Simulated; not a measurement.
# KSb5: one candidate of a structure search

Where does this trial cell of KSb5 go when cell and atoms are let free?

Program: an electronic-structure code. Level of theory: DFT PBE, scalar-relativistic, plane waves, PAW. These are calculated values, not measurements.

### 1 The starting structure

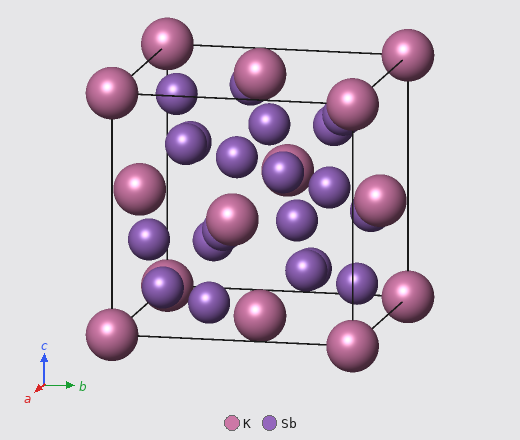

The starting structure, seen slightly off an axis (potassium pink, antimony purple). Atoms on the faces are drawn again on the opposite ones. The cell drawn here is the conventional one.

Coordinates:

```
K Sb
1.0
     0.00000    4.49766    4.49766
     4.49766    0.00000    4.49766
     4.49766    4.49766    0.00000
K Sb
1 5
Direct
  0.00000 0.00000 0.00000
  0.75000 0.75000 0.75000
  0.37500 0.37500 0.87500
  0.37500 0.87500 0.37500
  0.87500 0.37500 0.37500
  0.37500 0.37500 0.37500
```

Recipe of the guess: species swapped into a database cell of HoCu5 (F-43m, No. 216), with K on the Ho sites and Sb on the Cu sites. The dimensions are guesses.

### 2 Probe: one point on a coarse mesh

Contents of input.yaml:

```yaml
crystal:
  lattice:
    - [0.0, 4.49765972, 4.49765972]
    - [4.49765972, 0.0, 4.49765972]
    - [4.49765972, 4.49765972, 0.0]
  atoms:
    - { symbol: K, position: [0.0, 0.0, 0.0] }
    - { symbol: Sb, position: [0.75, 0.75, 0.75] }
    - { symbol: Sb, position: [0.375, 0.375, 0.875] }
    - { symbol: Sb, position: [0.375, 0.875, 0.375] }
    - { symbol: Sb, position: [0.875, 0.375, 0.375] }
    - { symbol: Sb, position: [0.375, 0.375, 0.375] }
basis:
  ecutwfc: 420
kpoints:
  mp_grid: { grid: [4, 4, 4] }
hamiltonian:
  xc: pbe
scf:
  occupations: { method: gaussian, width: 0.1 }
  lower_state_search: "off"
output:
  forces: true
  stress: true
  eigenvalues: true
```

Command:

```bash
$ dft run input.yaml --threads 1 --pin off --max-ram 2048MiB --backend cpu --events-out ev --progress --plain --runs-dir out
```

Output, cut to the lines that bear on the results:

```text
[...]
SCF converged after 7 iterations
Free energy (F): -33959.798779 eV
[...]
E sigma→0 (E₀):  -33959.792019 eV
Entropy (-TS):   -0.013519 eV (-2.253 meV/atom)
Fermi energy:    9.123738 eV
[...]
--- Forces (eV/Å), atoms counted from 1 ---
  atom   1  K      0.00000000    -0.00000000    -0.00000000
  atom   2  Sb     0.00000000    -0.00000000     0.00000000
  atom   3  Sb    -0.15904948    -0.15904948     0.15904948
  atom   4  Sb    -0.15904948     0.15904948    -0.15904948
  atom   5  Sb     0.15904948    -0.15904948    -0.15904948
  atom   6  Sb     0.15904948     0.15904948     0.15904948
[...]
--- Stress (GPa, compression-positive) ---
       -0.071893       0.000000       0.000000
        0.000000      -0.071893      -0.000000
        0.000000      -0.000000      -0.071893
  P = ⅓ Tr σ = -0.0719 GPa (-0.719 kbar)
--- Band table (eV; the first three rows and the last of 8) ---
[...]
```

Run time: 1.6 s. Hardware: 1 thread of AMD EPYC 9R45 (Zen 5), shared host; peak memory 0.45 GiB.

Read-out: pressure -0.1 GPa, largest force 0.28 eV/Å, gap on this mesh none (metal). The relaxation goes to the converged mesh at once.

(Part 1 of 2 ends here.)
